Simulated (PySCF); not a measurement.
C$_{8}$H$_{12}$O$_{2}$Si (Si(vinyl)3(OAc))

```xyz
23

Si    0.4130    0.5227    0.3138
C     0.0665    0.5717    2.1439
C    -0.7688   -0.2709    2.7625
H     0.5832    1.3281    2.7500
H    -1.3072   -1.0478    2.2091
H    -0.9473   -0.2255    3.8428
C     2.2223    0.2302   -0.0193
C     2.7217   -0.8870   -0.5572
H     2.9233    1.0322    0.2503
H     2.0784   -1.7234   -0.8512
H     3.7948   -1.0217   -0.7328
C    -0.2051    2.0734   -0.5106
C    -0.9398    2.9904    0.1305
H     0.0472    2.2311   -1.5656
H    -1.2255    2.8658    1.1815
H    -1.2960    3.9017   -0.3636
O    -0.4667   -0.8625   -0.2076
C    -0.7066   -1.1034   -1.5024
C    -1.5532   -2.3252   -1.7035
O    -0.2796   -0.4050   -2.3857
H    -1.7004   -2.5092   -2.7732
H    -2.5240   -2.1832   -1.2057
H    -1.0731   -3.1930   -1.2278
```

Geometry: PBE0-D3(BJ)/def2-SVP.

The calculation used B3LYP/def2-SVPD, SCF density, gas phase in PySCF 2.14.0.

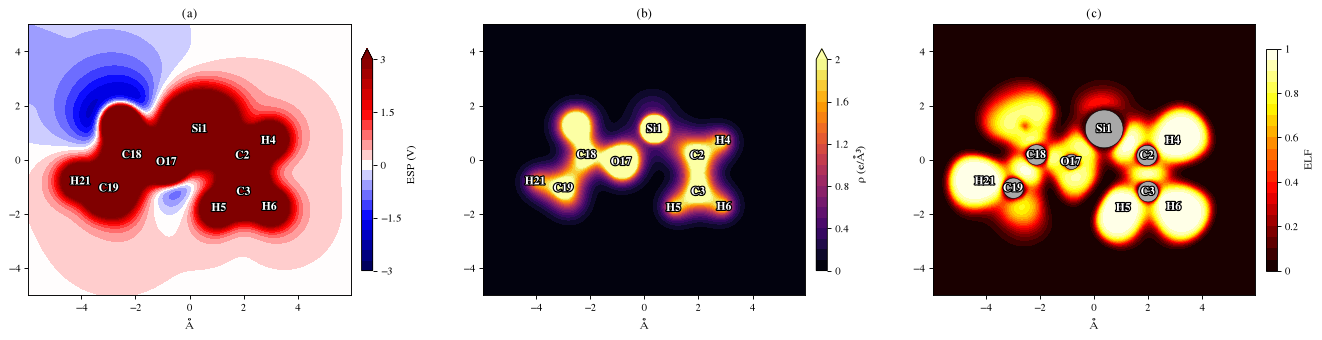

Figure 1. (a) electrostatic potential; (b) electron density; (c) electron localisation function on the plane of atoms Si1, C2 and C3. Grey discs cover the atomic cores in the ELF map.

### Describe what can be read from this map.

Atoms in the plane: Si, C, H and O. C–C (1.34 Å): ρ is about 2.3 e/Å³ halfway; the ELF peaks at about 0.90 between the atoms (a short, multiple covalent bond). Si–O (1.72 Å): ρ at the midpoint is about 0.95 e/Å³; the ELF peaks at about 0.90 between the atoms, as expected for a shared but strongly polarised pair. C–Si (1.86 Å): ρ is about 1 e/Å³ halfway; the ELF peaks at about 1 between the atoms; a shared electron pair. C–H (1.10 Å): the density is about 2 e/Å³ at the midpoint; the ELF climbs to about 1 towards the hydrogen, as it does in any bond to H (a covalent bond by its length). C–O (1.34 Å): ρ at the midpoint is about 2.4 e/Å³; the ELF peaks at about 0.90 between the atoms, as expected for a polar covalent bond. The ELF also peaks beside O17 and O20, away from the bonds: lone-pair regions. In this plane, outside the dense part of the molecule, the potential is most negative (−1.9 V) near O20, which lies off the plane.

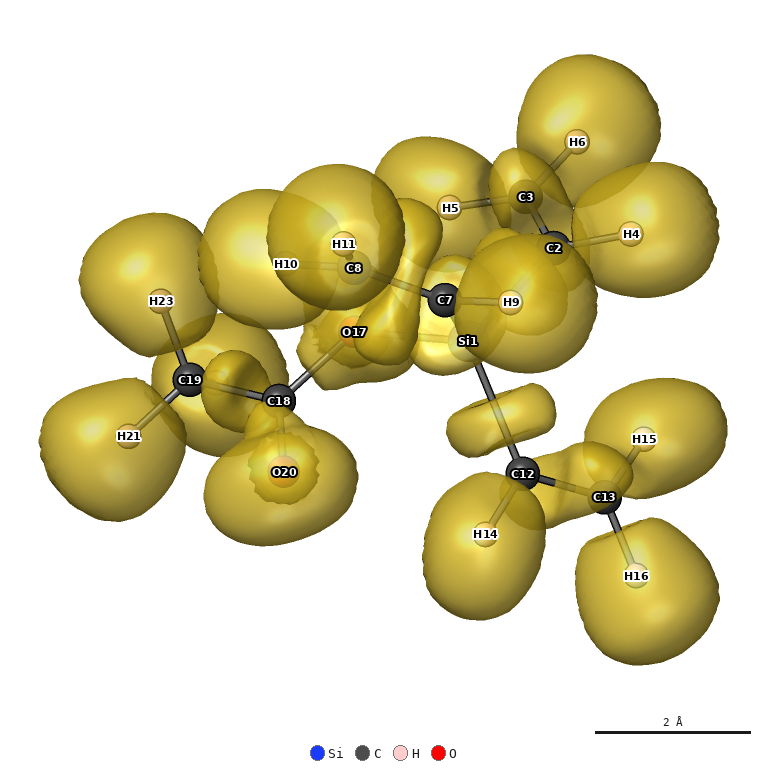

Figure 2. Isosurface of the ELF at 0.75 (yellow), seen from one side. Only the valence region is drawn (cores and ρ < 0.01 e/Å³ removed).

### Describe the localisation domains.

The surface consists of four regions between bonded C–C atoms (shared pairs), three regions between bonded C–Si atoms (shared pairs), twelve regions around hydrogen nuclei and two regions on O in which the atom's valence shell and bonds are merged. Along the contacts the grid gives the following. C–O (1.20 Å): the ELF peaks at about 0.85 between the atoms (a short, multiple covalent bond).

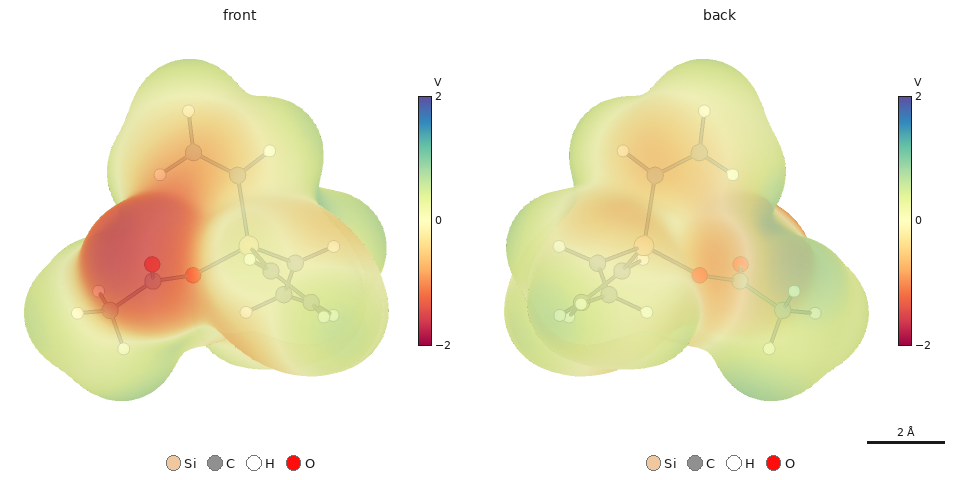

Figure 3. The electrostatic potential painted on the density surface at 0.001 e/bohr³, seen from the front and from behind; red is negative and blue positive.

### Where is the surface potential most negative and most positive?

The most negative region (about −1.5 V) lies over O20, the most positive (about +0.7 V) over the C, H and Si atoms. O20 is a likely acceptor of a hydrogen bond.

Time and hardware: the TDDFT B3LYP/def2-SVPD run behind this (23 atoms in its input) took 6 min on one thread of Intel Xeon at 2.5 GHz, with a peak memory of 1.4 GiB. The host was shared with other jobs, which can slow a run.
